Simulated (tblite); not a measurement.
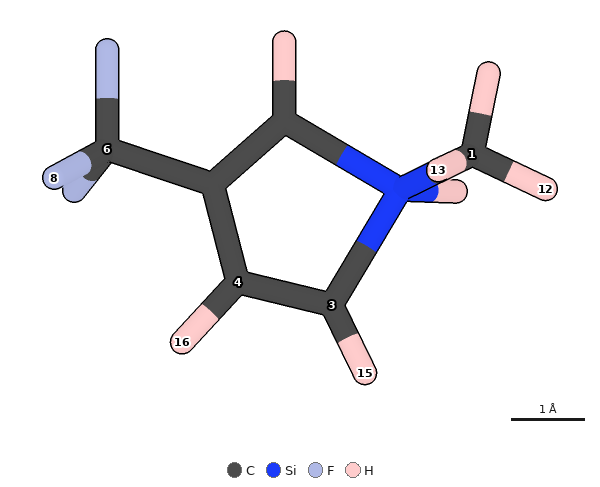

**Figure 1.** The starting structure (stick view, seen at a tilt; atoms are numbered from 1 in the order of the input). Bond lengths as drawn: C–C 1.31 to 1.53 Å, C–F 1.36 to 1.39 Å, C–H 1.05 to 1.13 Å, C–Si 1.84 to 1.85 Å and H–Si 1.45 Å.

# Run report: C$_{6}$H$_{7}$F$_{3}$Si, geometry relaxation (part 1 of 3)

System: C$_{6}$H$_{7}$F$_{3}$Si.
Method: GFN2-xTB geometry optimisation, gas phase (tblite 0.8.0).

It belongs to a series of runs on one base structure; here: constitutional isomer.

Input file
```
{"job": {"kind": "relax", "xc": "GFN2-xTB", "basis": "xTB"}, "charge": 0, "multiplicity": 1}
C      2.629500     0.392700     0.566900
Si     1.316900    -0.188100    -0.589100
C      0.358400    -1.642100     0.041700
C     -0.895600    -1.233100     0.188000
C     -1.196300     0.095700    -0.107200
C     -2.599300     0.684500     0.021200
F     -2.564900     1.994300    -0.353400
F     -3.086400     0.496600     1.286500
F     -3.332300     0.008400    -0.954300
C     -0.213500     0.855000    -0.537600
H      2.900000     1.460900     0.329400
H      3.585000    -0.160300     0.444100
H      2.376200     0.340700     1.641500
H      1.779200    -0.436200    -1.946100
H      0.780800    -2.585800     0.214800
H     -1.658000    -1.968900     0.579000
H     -0.186800     1.897900    -0.835400
```

The first line tells a small driver script what to run in tblite; the rest is the geometry in Å.

Machine: 1 CPU thread, shared host.

Launched with:
```bash
OMP_NUM_THREADS=1 python <driver script> task.json out
```

What the program printed
```
step      E/eV     max force
  0    -877.89907    4.078
  1    -878.28498    1.456
  2    -878.39901    0.831
  3    -878.49974    0.656
  4    -878.52738    0.384
  5    -878.55083    0.328
  6    -878.56339    0.309
  7    -878.57440    0.255
  8    -878.58121    0.186
  9    -878.58511    0.125
 10    -878.58773    0.135
 11    -878.59033    0.134
 12    -878.59249    0.119
 13    -878.59406    0.088
 14    -878.59522    0.085
 15    -878.59625    0.083
 16    -878.59719    0.076
 17    -878.59802    0.084
 18    -878.59882    0.074
 19    -878.59974    0.078
 20    -878.60077    0.087
 21    -878.60166    0.063
 22    -878.60218    0.045
 23    -878.60244    0.032
 24    -878.60261    0.029
 25    -878.60277    0.030
 26    -878.60292    0.031
 27    -878.60305    0.028
 28    -878.60319    0.028
 29    -878.60333    0.028
 30    -878.60345    0.028
 31    -878.60355    0.029
 32    -878.60364    0.022
 33    -878.60374    0.023
 34    -878.60386    0.029
 35    -878.60399    0.032
 36    -878.60408    0.023
 37    -878.60414    0.020
 38    -878.60421    0.023
 39    -878.60429    0.029
 40    -878.60439    0.031
 41    -878.60449    0.024
 42    -878.60458    0.024
 43    -878.60468    0.030
 44    -878.60481    0.035
 45    -878.60494    0.031
 46    -878.60506    0.035
 47    -878.60516    0.030
 48    -878.60529    0.033
 49    -878.60545    0.040
 50    -878.60566    0.040
 51    -878.60590    0.033
 52    -878.60613    0.033
 53    -878.60632    0.031
 54    -878.60644    0.027
 55    -878.60654    0.026
 56    -878.60666    0.030
 57    -878.60680    0.038
 58    -878.60688    0.048
 59    -878.60702    0.038
 60    -878.60710    0.029
 61    -878.60719    0.023
 62    -878.60731    0.036
 63    -878.60741    0.032
 64    -878.60749    0.016
 65    -878.60754    0.015
 66    -878.60758    0.017
 67    -878.60763    0.019
 68    -878.60765    0.010
 69    -878.60767    0.008
```

Trajectory as extended XYZ (Å, eV, eV/Å), 29 of the 70 frames kept, from step=0 to step=69
```
17
Properties=species:S:1:pos:R:3:forces:R:3 step=0 energy=-877.89907
C     2.6295    0.3927    0.5669    1.9330   1.2130   0.8850
Si    1.3169   -0.1881   -0.5891    0.5590  -0.3680  -0.7810
C     0.3584   -1.6421    0.0417    0.4490   0.6570  -0.3090
C    -0.8956   -1.2331    0.1880   -1.2120  -3.6230   1.4260
C    -1.1963    0.0957   -0.1072   -1.6850   2.1010   0.1640
C    -2.5993    0.6845    0.0212    1.0990  -0.9820  -0.8630
F    -2.5649    1.9943   -0.3534   -0.8130  -0.9820   0.8140
F    -3.0864    0.4966    1.2865   -0.2490   0.5490  -1.5900
F    -3.3323    0.0084   -0.9543   -0.2790   0.9040   1.4210
C    -0.2135    0.8550   -0.5376    1.4890   1.4040  -0.7440
H     2.9000    1.4609    0.3294   -0.3290  -0.9750   0.3510
H     3.5850   -0.1603    0.4441   -0.7100   0.2040   0.0380
H     2.3762    0.3407    1.6415   -0.0040   0.0670  -0.6350
H     1.7792   -0.4362   -1.9461    0.0850   0.0550  -0.2480
H     0.7808   -2.5858    0.2148   -0.1550  -1.0190   0.3060
H    -1.6580   -1.9689    0.5790    0.4790   1.1010  -0.4790
H    -0.1868    1.8979   -0.8354   -0.6560  -0.3060   0.2430
17
Properties=species:S:1:pos:R:3:forces:R:3 step=2 energy=-878.39901
C     2.6697    0.4178    0.5843    0.0010  -0.0890  -0.0480
Si    1.3380   -0.1924   -0.6043    0.5530   0.0290   0.0780
C     0.3628   -1.6353    0.0380    0.1120  -0.3450   0.0540
C    -0.9110   -1.2865    0.2109    0.2010   0.6020  -0.0770
C    -1.2040    0.1302   -0.1047    0.4370  -0.6760   0.2070
C    -2.5772    0.6648   -0.0002    0.2960  -0.0930  -0.1950
F    -2.5894    1.9702   -0.3310   -0.5500  -0.1080   0.3680
F    -3.0948    0.5112    1.2423   -0.2770   0.1950  -0.7100
F    -3.3442    0.0311   -0.9165   -0.5480   0.1770   0.4940
C    -0.1917    0.8687   -0.5468    0.5130   0.2180  -0.1670
H     2.8941    1.4423    0.3386    0.1350   0.2970   0.1370
H     3.5719   -0.1571    0.4453    0.2050  -0.1100   0.0420
H     2.3760    0.3431    1.6269   -0.0240   0.0820  -0.0560
H     1.7833   -0.4351   -1.9565    0.1840   0.0070  -0.4160
H     0.7745   -2.6087    0.2222   -0.2870  -0.2210   0.1060
H    -1.6594   -1.9533    0.5735   -0.4960  -0.0820   0.1140
H    -0.2055    1.9011   -0.8319   -0.4550   0.1160   0.0680
17
Properties=species:S:1:pos:R:3:forces:R:3 step=5 energy=-878.55083
C     2.6877    0.4217    0.5834    0.2000   0.0960   0.0260
Si    1.3781   -0.2019   -0.6106    0.0170  -0.1680  -0.1720
C     0.3722   -1.6511    0.0395    0.1840  -0.1540   0.0150
C    -0.8975   -1.2830    0.2199   -0.0650   0.0650   0.0080
C    -1.1654    0.1194   -0.1058   -0.2540   0.0800  -0.1160
C    -2.5550    0.6556   -0.0172   -0.3220   0.0630   0.0010
F    -2.6329    1.9658   -0.3021    0.0450   0.0350  -0.0620
F    -3.1216    0.5231    1.1940    0.0260  -0.1410   0.1700
F    -3.3955    0.0415   -0.8793    0.0420  -0.0380   0.0010
C    -0.1558    0.8730   -0.5535    0.0290   0.0580  -0.0060
H     2.9073    1.4616    0.3551    0.1260  -0.0620   0.1170
H     3.5904   -0.1644    0.4520    0.1000   0.0900   0.1150
H     2.3733    0.3505    1.6221    0.0300   0.0230  -0.0830
H     1.8007   -0.4329   -1.9912    0.0880   0.0320  -0.0500
H     0.7461   -2.6397    0.2347   -0.1760  -0.1130   0.0510
H    -1.6874   -1.9388    0.5741    0.0850   0.2560  -0.0650
H    -0.2517    1.9117   -0.8251   -0.1540  -0.1220   0.0500
17
Properties=species:S:1:pos:R:3:forces:R:3 step=7 energy=-878.57440
C     2.6996    0.4241    0.5805    0.1240   0.0540   0.0150
Si    1.3883   -0.2164   -0.6209    0.0700   0.0690  -0.0100
C     0.3795   -1.6602    0.0412   -0.0120  -0.0610   0.0040
C    -0.8881   -1.2782    0.2209   -0.1340   0.1900  -0.1050
C    -1.1671    0.1226   -0.1171   -0.1460   0.0370  -0.0040
C    -2.5683    0.6591   -0.0180   -0.0740  -0.0640  -0.0090
F    -2.6410    1.9730   -0.3007   -0.0210  -0.1640  -0.0110
F    -3.1290    0.5147    1.1990    0.1220  -0.0570  -0.0030
F    -3.4116    0.0365   -0.8758    0.1350   0.0950   0.0680
C    -0.1464    0.8728   -0.5536   -0.2310  -0.0990   0.0170
H     2.9225    1.4693    0.3671    0.0770  -0.1710   0.0530
H     3.6076   -0.1618    0.4623    0.0100   0.1400   0.1050
H     2.3741    0.3541    1.6185    0.0460  -0.0060  -0.1450
H     1.8126   -0.4301   -2.0053    0.0630   0.0180  -0.0090
H     0.7256   -2.6581    0.2422   -0.1020  -0.0610   0.0410
H    -1.6896   -1.9164    0.5699    0.0550   0.1010   0.0040
H    -0.2757    1.9071   -0.8201    0.0170  -0.0240  -0.0120
17
Properties=species:S:1:pos:R:3:forces:R:3 step=10 energy=-878.58773
C     2.7106    0.4253    0.5775   -0.0160  -0.0370  -0.0320
Si    1.3943   -0.2173   -0.6243   -0.0580   0.0460   0.0240
C     0.3770   -1.6636    0.0411   -0.0240   0.0490  -0.0390
C    -0.8894   -1.2669    0.2125   -0.0520  -0.0780  -0.0090
C    -1.1788    0.1250   -0.1222    0.0730  -0.0270   0.0020
C    -2.5762    0.6556   -0.0166    0.0620  -0.0330   0.0140
F    -2.6477    1.9662   -0.3014   -0.0610  -0.0130   0.0270
F    -3.1227    0.5050    1.2046    0.0420  -0.0300   0.0210
F    -3.4129    0.0383   -0.8731   -0.0590  -0.0340  -0.0290
C    -0.1556    0.8678   -0.5554    0.0390   0.0280  -0.0690
H     2.9389    1.4649    0.3755    0.0670   0.0440  -0.0330
H     3.6217   -0.1507    0.4762    0.0920   0.0010   0.0320
H     2.3773    0.3548    1.6081   -0.0140  -0.0210   0.0210
H     1.8241   -0.4267   -2.0117    0.0300   0.0280   0.0580
H     0.7049   -2.6702    0.2494   -0.1060   0.0830   0.0070
H    -1.6878   -1.8978    0.5691   -0.0590  -0.0270   0.0400
H    -0.2847    1.9023   -0.8192    0.0440   0.0210  -0.0350
17
Properties=species:S:1:pos:R:3:forces:R:3 step=12 energy=-878.59249
C     2.7157    0.4238    0.5743    0.0480   0.0210   0.0280
Si    1.3932   -0.2124   -0.6236    0.0050  -0.0440  -0.0200
C     0.3718   -1.6608    0.0379    0.0070   0.0090  -0.0250
C    -0.8946   -1.2667    0.2069   -0.0320  -0.0520   0.0480
C    -1.1789    0.1240   -0.1239    0.0080   0.0240  -0.0630
C    -2.5746    0.6503   -0.0155   -0.0560   0.0190  -0.0230
F    -2.6562    1.9598   -0.2989   -0.0160   0.0540   0.0280
F    -3.1149    0.4982    1.2075    0.0180  -0.0560   0.0390
F    -3.4163    0.0377   -0.8727   -0.0270  -0.0770   0.0100
C    -0.1589    0.8670   -0.5618    0.0930   0.0640  -0.0390
H     2.9514    1.4640    0.3764    0.0130   0.0220  -0.0350
H     3.6343   -0.1446    0.4854    0.0170  -0.0390  -0.0130
H     2.3780    0.3532    1.6037   -0.0140  -0.0060   0.0290
H     1.8318   -0.4227   -2.0091    0.0130   0.0260   0.0670
H     0.6871   -2.6687    0.2533   -0.0290   0.0550  -0.0100
H    -1.6921   -1.8926    0.5726   -0.0670  -0.0500   0.0200
H    -0.2838    1.9024   -0.8222    0.0190   0.0290  -0.0410
17
Properties=species:S:1:pos:R:3:forces:R:3 step=15 energy=-878.59625
C     2.7245    0.4243    0.5747    0.0040  -0.0020   0.0150
Si    1.3955   -0.2124   -0.6223    0.0300  -0.0080   0.0550
C     0.3654   -1.6576    0.0336   -0.0490  -0.0070   0.0240
C    -0.9018   -1.2673    0.2062   -0.0100   0.0820  -0.0110
C    -1.1781    0.1264   -0.1328   -0.0340   0.0290  -0.0350
C    -2.5777    0.6479   -0.0171   -0.0010   0.0080  -0.0060
F    -2.6662    1.9591   -0.2932   -0.0350  -0.0040   0.0210
F    -3.1063    0.4864    1.2118    0.0250  -0.0350  -0.0220
F    -3.4219    0.0297   -0.8695    0.0060  -0.0160   0.0440
C    -0.1553    0.8702   -0.5693   -0.0350  -0.0180   0.0260
H     2.9627    1.4648    0.3738   -0.0150  -0.0240  -0.0090
H     3.6453   -0.1440    0.4914   -0.0390  -0.0310  -0.0180
H     2.3780    0.3520    1.6023    0.0280   0.0240   0.0020
H     1.8407   -0.4169   -2.0020    0.0310   0.0030  -0.0100
H     0.6713   -2.6643    0.2556    0.0520  -0.0290  -0.0080
H    -1.7018   -1.8926    0.5767    0.0210   0.0280  -0.0310
H    -0.2811    1.9062   -0.8298    0.0220  -0.0010  -0.0370
17
Properties=species:S:1:pos:R:3:forces:R:3 step=17 energy=-878.59802
C     2.7290    0.4244    0.5766   -0.0410  -0.0300  -0.0140
Si    1.3983   -0.2138   -0.6176   -0.0430   0.0140   0.0230
C     0.3594   -1.6564    0.0332    0.0050   0.0010   0.0290
C    -0.9068   -1.2625    0.2061    0.0150   0.0240  -0.0390
C    -1.1809    0.1303   -0.1405    0.0160   0.0020   0.0240
C    -2.5803    0.6480   -0.0184    0.0300  -0.0140   0.0120
F    -2.6736    1.9598   -0.2887   -0.0630  -0.0250   0.0090
F    -3.1000    0.4773    1.2131    0.0150  -0.0060  -0.0110
F    -3.4243    0.0232   -0.8648   -0.0260   0.0190   0.0080
C    -0.1543    0.8720   -0.5715   -0.0170  -0.0130   0.0050
H     2.9664    1.4637    0.3709   -0.0020  -0.0140   0.0010
H     3.6469   -0.1474    0.4920   -0.0220  -0.0250  -0.0070
H     2.3801    0.3534    1.6029    0.0410   0.0330   0.0240
H     1.8471   -0.4136   -1.9978    0.0250  -0.0020   0.0020
H     0.6684   -2.6631    0.2555    0.0200  -0.0050  -0.0030
H    -1.7054   -1.8913    0.5762    0.0240   0.0690  -0.0410
H    -0.2772    1.9080   -0.8370    0.0220  -0.0280  -0.0230
17
Properties=species:S:1:pos:R:3:forces:R:3 step=20 energy=-878.60077
C     2.7312    0.4212    0.5785   -0.0110   0.0000   0.0120
Si    1.3968   -0.2146   -0.6097   -0.0050   0.0080  -0.0620
C     0.3530   -1.6543    0.0364    0.0850   0.0120  -0.0110
C    -0.9114   -1.2531    0.2002    0.0400  -0.0680  -0.0020
C    -1.1831    0.1371   -0.1491    0.0240  -0.0070   0.0240
C    -2.5826    0.6457   -0.0191   -0.0390  -0.0130   0.0130
F    -2.6952    1.9570   -0.2803   -0.0240  -0.0080  -0.0090
F    -3.0876    0.4614    1.2157   -0.0080   0.0070   0.0570
F    -3.4317    0.0159   -0.8565   -0.0160   0.0140  -0.0310
C    -0.1535    0.8742   -0.5757    0.0390   0.0310  -0.0410
H     2.9724    1.4584    0.3665    0.0080  -0.0190  -0.0080
H     3.6457   -0.1564    0.4921   -0.0250  -0.0150  -0.0050
H     2.3903    0.3609    1.6076    0.0240   0.0150   0.0320
H     1.8610   -0.4085   -1.9888   -0.0060  -0.0050   0.0440
H     0.6653   -2.6613    0.2554   -0.0270   0.0200   0.0130
H    -1.7096   -1.8786    0.5691   -0.0560   0.0160  -0.0160
H    -0.2680    1.9071   -0.8523   -0.0020   0.0140  -0.0100
17
Properties=species:S:1:pos:R:3:forces:R:3 step=22 energy=-878.60218
C     2.7311    0.4188    0.5802    0.0130   0.0150   0.0260
Si    1.3959   -0.2138   -0.6084    0.0380   0.0200  -0.0130
C     0.3542   -1.6523    0.0378    0.0190   0.0030  -0.0180
C    -0.9109   -1.2512    0.1962    0.0110  -0.0100   0.0150
C    -1.1820    0.1403   -0.1522   -0.0080  -0.0020  -0.0100
C    -2.5853    0.6433   -0.0184   -0.0230  -0.0060   0.0170
F    -2.7099    1.9542   -0.2758    0.0140  -0.0080  -0.0040
F    -3.0812    0.4531    1.2200   -0.0120   0.0050   0.0320
F    -3.4374    0.0132   -0.8534    0.0170  -0.0020  -0.0080
C    -0.1518    0.8763   -0.5803   -0.0120   0.0110  -0.0270
H     2.9763    1.4542    0.3636    0.0140  -0.0130  -0.0140
H     3.6430   -0.1628    0.4917   -0.0250  -0.0120  -0.0040
H     2.3980    0.3666    1.6125    0.0020  -0.0010   0.0130
H     1.8689   -0.4062   -1.9817    0.0010  -0.0150  -0.0050
H     0.6623   -2.6598    0.2564   -0.0050  -0.0050   0.0190
H    -1.7153   -1.8696    0.5634   -0.0300  -0.0160  -0.0150
H    -0.2630    1.9077   -0.8617   -0.0150   0.0360  -0.0030
17
Properties=species:S:1:pos:R:3:forces:R:3 step=25 energy=-878.60277
C     2.7315    0.4192    0.5828   -0.0040  -0.0020  -0.0030
Si    1.3978   -0.2113   -0.6089   -0.0230   0.0080   0.0090
C     0.3561   -1.6514    0.0369   -0.0200   0.0020   0.0040
C    -0.9097   -1.2513    0.1961   -0.0090   0.0170  -0.0090
C    -1.1820    0.1408   -0.1534    0.0000   0.0020   0.0000
C    -2.5871    0.6419   -0.0163    0.0200  -0.0010   0.0040
F    -2.7124    1.9527   -0.2748    0.0100  -0.0030   0.0090
F    -3.0810    0.4518    1.2236   -0.0050   0.0030  -0.0150
F    -3.4374    0.0122   -0.8531    0.0060  -0.0110   0.0160
C    -0.1528    0.8779   -0.5842   -0.0150  -0.0010  -0.0070
H     2.9790    1.4523    0.3616    0.0230   0.0080   0.0010
H     3.6398   -0.1663    0.4912    0.0000  -0.0160   0.0060
H     2.4004    0.3682    1.6157   -0.0020   0.0050   0.0060
H     1.8713   -0.4075   -1.9809    0.0080  -0.0120  -0.0130
H     0.6616   -2.6595    0.2585    0.0070   0.0090   0.0070
H    -1.7187   -1.8684    0.5596    0.0220  -0.0030  -0.0200
H    -0.2635    1.9107   -0.8643   -0.0190  -0.0030   0.0030
17
Properties=species:S:1:pos:R:3:forces:R:3 step=27 energy=-878.60305
C     2.7318    0.4195    0.5844   -0.0070  -0.0060  -0.0150
Si    1.3974   -0.2092   -0.6084   -0.0230  -0.0080  -0.0130
C     0.3554   -1.6507    0.0366    0.0050   0.0110   0.0080
C    -0.9100   -1.2496    0.1952   -0.0040  -0.0070  -0.0170
C    -1.1825    0.1416   -0.1546    0.0060   0.0040   0.0090
C    -2.5871    0.6410   -0.0148    0.0050   0.0050  -0.0070
F    -2.7136    1.9514   -0.2732    0.0050   0.0090   0.0080
F    -3.0807    0.4504    1.2251    0.0010   0.0000  -0.0110
F    -3.4369    0.0103   -0.8513   -0.0050  -0.0120   0.0120
C    -0.1546    0.8790   -0.5875    0.0120   0.0040   0.0000
H     2.9830    1.4514    0.3602    0.0200  -0.0020   0.0120
H     3.6378   -0.1699    0.4916   -0.0010  -0.0090   0.0110
H     2.4019    0.3698    1.6181   -0.0010   0.0110  -0.0090
H     1.8739   -0.4091   -1.9810   -0.0030  -0.0040   0.0190
H     0.6614   -2.6585    0.2605    0.0010   0.0220  -0.0010
H    -1.7192   -1.8678    0.5555    0.0120  -0.0070  -0.0080
H    -0.2651    1.9125   -0.8662   -0.0210  -0.0130   0.0020
17
Properties=species:S:1:pos:R:3:forces:R:3 step=30 energy=-878.60345
C     2.7317    0.4191    0.5847    0.0080   0.0000  -0.0050
Si    1.3954   -0.2067   -0.6090    0.0270   0.0060   0.0030
C     0.3552   -1.6477    0.0372    0.0150   0.0100   0.0030
C    -0.9107   -1.2481    0.1916    0.0040  -0.0110  -0.0010
C    -1.1825    0.1431   -0.1556   -0.0050  -0.0040  -0.0050
C    -2.5867    0.6403   -0.0134   -0.0150   0.0040  -0.0020
F    -2.7150    1.9507   -0.2701   -0.0070   0.0060  -0.0080
F    -3.0799    0.4485    1.2261    0.0080   0.0010   0.0130
F    -3.4368    0.0061   -0.8472   -0.0040   0.0070  -0.0060
C    -0.1563    0.8807   -0.5918    0.0040   0.0010   0.0160
H     2.9916    1.4493    0.3600    0.0070  -0.0160   0.0060
H     3.6343   -0.1764    0.4937   -0.0100  -0.0060   0.0060
H     2.4037    0.3736    1.6195   -0.0120   0.0090  -0.0240
H     1.8772   -0.4121   -1.9785   -0.0070  -0.0010   0.0110
H     0.6613   -2.6545    0.2632    0.0070   0.0030  -0.0050
H    -1.7191   -1.8680    0.5486   -0.0120  -0.0130   0.0040
H    -0.2705    1.9138   -0.8689   -0.0090   0.0030  -0.0050
17
Properties=species:S:1:pos:R:3:forces:R:3 step=32 energy=-878.60364
C     2.7319    0.4189    0.5840    0.0120   0.0010   0.0050
Si    1.3958   -0.2052   -0.6093    0.0060   0.0150   0.0150
C     0.3563   -1.6457    0.0378   -0.0030  -0.0020   0.0030
C    -0.9107   -1.2485    0.1899    0.0020   0.0030   0.0080
C    -1.1826    0.1433   -0.1559   -0.0070  -0.0080  -0.0090
C    -2.5872    0.6405   -0.0130    0.0000  -0.0020   0.0030
F    -2.7153    1.9512   -0.2695   -0.0140  -0.0070  -0.0090
F    -3.0795    0.4485    1.2270    0.0100   0.0040   0.0070
F    -3.4369    0.0049   -0.8460   -0.0070   0.0180  -0.0070
C    -0.1566    0.8816   -0.5922   -0.0110  -0.0010   0.0160
H     2.9960    1.4476    0.3605    0.0090   0.0020  -0.0080
H     3.6321   -0.1797    0.4952    0.0040  -0.0140   0.0030
H     2.4031    0.3759    1.6182   -0.0210   0.0030  -0.0060
H     1.8776   -0.4138   -1.9769    0.0000  -0.0020  -0.0130
H     0.6622   -2.6521    0.2639    0.0150  -0.0070  -0.0040
H    -1.7192   -1.8697    0.5458    0.0020  -0.0030  -0.0020
H    -0.2741    1.9143   -0.8697    0.0030   0.0010  -0.0020
```

Cost: the GFN2-xTB geometry optimisation behind this (17 atoms in its input) took 0.48 s (wall time) on one thread of Arm Neoverse V2, with a peak memory of 0.18 GiB. The machine was shared with other jobs, which can slow a run.
